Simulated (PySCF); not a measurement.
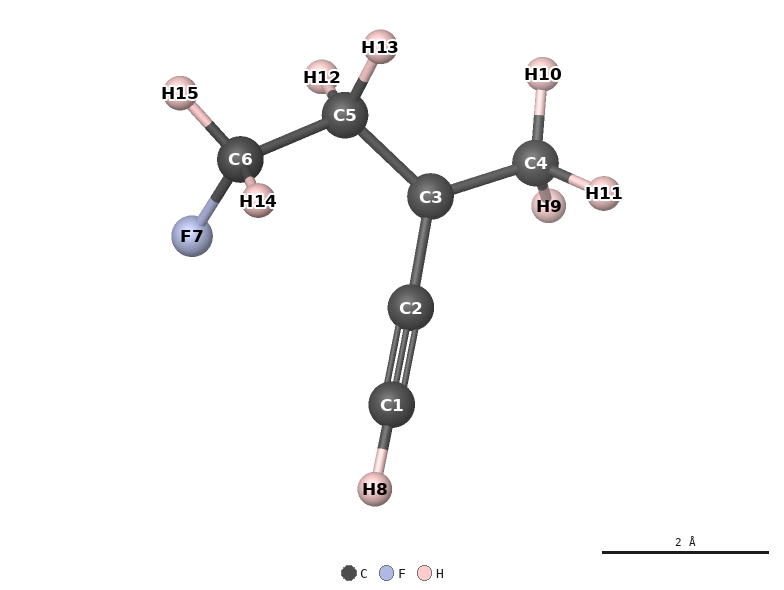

The atoms are numbered. State: charge +1, singlet. Geometry: an end point of a reaction path computed with GFN2-xTB.

List the bonds and their lengths.

```
  bond  length (Å)   order
 C1–C2       1.212  triple
 C1–H8       1.056  single
 C2–C3       1.382  single
 C3–C4       1.452  single
 C3–C5       1.461  single
 C4–H9       1.096  single
C4–H10       1.087  single
C4–H11       1.096  single
 C5–C6       1.530  single
C5–H12       1.104  single
C5–H13       1.097  single
 C6–F7       1.367  single
C6–H14       1.095  single
C6–H15       1.094  single
```

The PBE0/pcSseg-1 NMR shielding run behind this (15 atoms in its input) needed 13 s of wall time on one thread of Arm Neoverse V2, with a peak memory of 0.8 GiB. The host was shared with other jobs.
